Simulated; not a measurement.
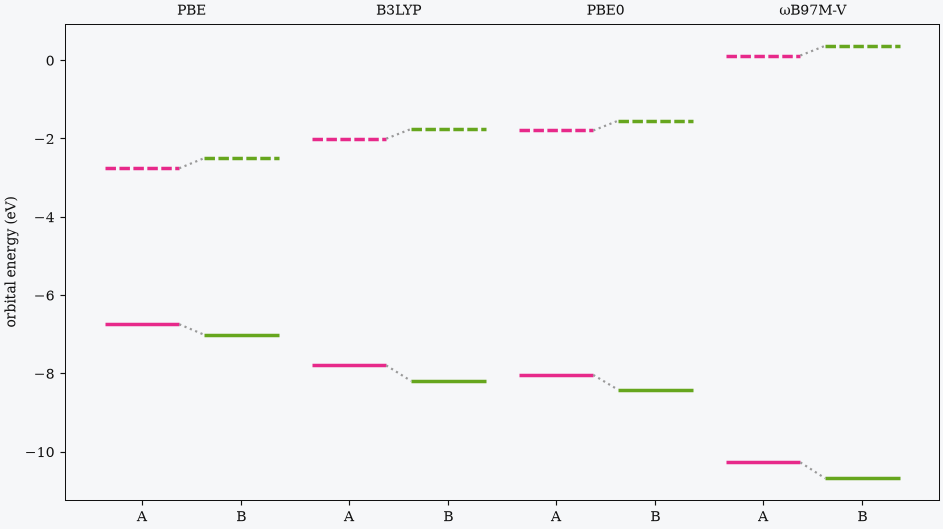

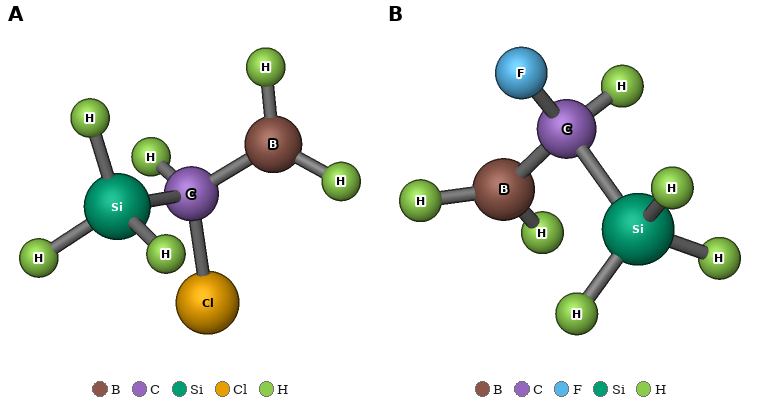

One change: A, CH₆BClSi (SMILES B[C@H]([SiH3])Cl), becomes B, CH₆BFSi (SMILES B[C@@H](F)[SiH3]). Cl on C is replaced by F. HOMO (solid) and LUMO (dashed) computed in def2-TZVPP at PBE0-D4/def2-TZVP geometries, both minima by their frequencies, gas phase. Empty levels above zero depend strongly on the basis.

Question: What does the change do to HOMO and LUMO?

Answer: PBE: the HOMO falls by 0.27 eV, the LUMO rises by 0.26 eV, and the separation goes from 3.98 to 4.51 eV. B3LYP: the HOMO falls by 0.40 eV, the LUMO rises by 0.25 eV, and the separation goes from 5.79 to 6.44 eV. PBE0: the HOMO falls by 0.38 eV, the LUMO rises by 0.25 eV, and the separation goes from 6.24 to 6.87 eV. ωB97M-V: the HOMO falls by 0.41 eV, the LUMO rises by 0.25 eV, and the separation goes from 10.39 to 11.05 eV.

Question: Do the functionals agree on the effect?

Answer: They agree on the direction for both levels; the HOMO shift lies between −0.41 and −0.27 eV and the LUMO shift between 0.25 and 0.26 eV, while the separations themselves differ by up to 6.5 eV between functionals.
